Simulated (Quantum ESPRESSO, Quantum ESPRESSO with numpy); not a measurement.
## ZrC (invented, zincblende type): Seebeck coefficient, 300 K against p-type doping, fitted and tested on a withheld row

System: ZrC (invented, zincblende type), 1 Zr and 1 C in the cell, space group F-43m. Cell as run: a = 3.600, b = 3.600, c = 3.600 Å, angles 60.0, 60.0, 60.0°, 2 atoms. From the study “Band extrema and thermoelectric coefficients of ZrC (invented, zincblende type)”.

Method: DFT PBE, scalar-relativistic, plane waves, PseudoDojo stringent norm-conserving pseudopotentials (Quantum ESPRESSO 7.5). Settings shared by all rows: cutoff 82 Ry. Semilocal functionals usually give gaps that are too small, and light masses that are too light along with them. Spin–orbit coupling is left out, which can shift and split bands of the heavier elements. The structure was built on a prototype and is not known to exist; its stability against other structures was not tested.

Mean of the diagonal.

Results; the value marked ? is withheld:

| p-type doping (cm⁻³) | Seebeck coefficient, 300 K (μV/K) |
| --- | --- |
| 1.000e17 | 427.0 |
| 1.000e18 | 774.3 |
| 3.000e18 | 690.0 |
| 1.000e19 | 587.5 |
| 3.000e19 | 493.0 |
| 1.000e20 | ? |
| 3.000e20 | 295.9 |
| 1.000e21 | 193.2 |

Fit the rows given and predict the Seebeck coefficient, 300 K at p-type doping = 1.000e20 cm⁻³.

**Law.** For a non-degenerate semiconductor the Seebeck coefficient moves by (k/e) ln 10 = 198 μV/K for each decade of carriers, a straight line in log10 n. Only rows with |S| over 200 μV/K (a picked bound, near the onset of degeneracy) and past any maximum of |S| are used. In symbols, S = c0 + c1 log10 n, with Seebeck coefficient, 300 K in μV/K.

**Fit.** Least squares on 4 rows: the means are 19.3578 for log10 n and 516.6 for the value; the sums about the means are Sxx = 2.17065 and Sxy = -427.919. So c1 = Sxy/Sxx = -197.139 and c0 = 516.6 − c1 × 19.3578 = 4332.77.

| p-type doping (cm⁻³) | log10 n | computed | fit | computed − fit |
| --- | --- | --- | --- | --- |
| 3.000e18 | 18.477 | 690.0 | 690.23 | -0.23 |
| 1.000e19 | 19 | 587.5 | 587.13 | 0.37 |
| 3.000e19 | 19.477 | 493.0 | 493.09 | -0.09 |
| 3.000e20 | 20.477 | 295.9 | 295.95 | -0.05 |

The slope is -197 μV/K a decade, 99 % of the non-degenerate 198.

**Prediction.** At p-type doping = 1.000e20 cm⁻³, log10 n = 20, so the law predicts 389.99 μV/K. The computed value is 389.7 μV/K, 0.29 below the prediction (0.1 % of it). The row lies between fitted rows, so this is an interpolation. The miss is 1.3 times the rms residual of the fit, 0.23.

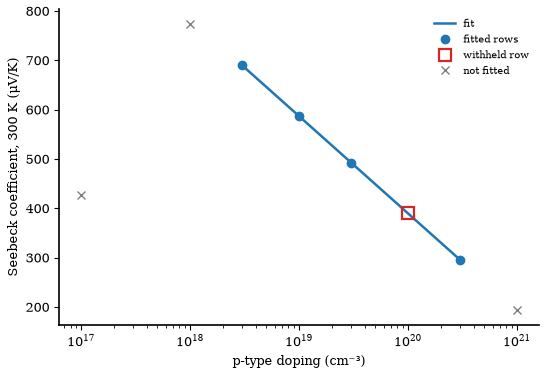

The rows, the fitted law and the withheld row.

Wall times in the study that this comes from, which may hold more runs than are used here (Quantum ESPRESSO's pw.x, PBE, ZrC, 2 atoms, cutoff 82 Ry), all on 4 MPI ranks of Arm Neoverse V2, shared host:

| run | k-mesh | dense mesh | runs | wall time |
| --- | --- | --- | --- | --- |
| SCF | 6×6×6 | – | 1 | 4.9 s |
| cell relaxation | 10×10×10 | – | 1 | 65 s |
| SCF | 10×10×10 | – | 1 | 7.6 s |
| states at fixed density | 22×22×22 | 22×22×22 | 1 | 24 s |
| bands at fixed density | – | – | 4 | 4.4 to 16 s each |

Each time is that of one step. Some steps read the files of earlier runs, which need not all be listed here.

[Hosts, paths, dates, database ids (printed as entryN), source tags and the programs' standing remarks are cut or masked in the printed files.]
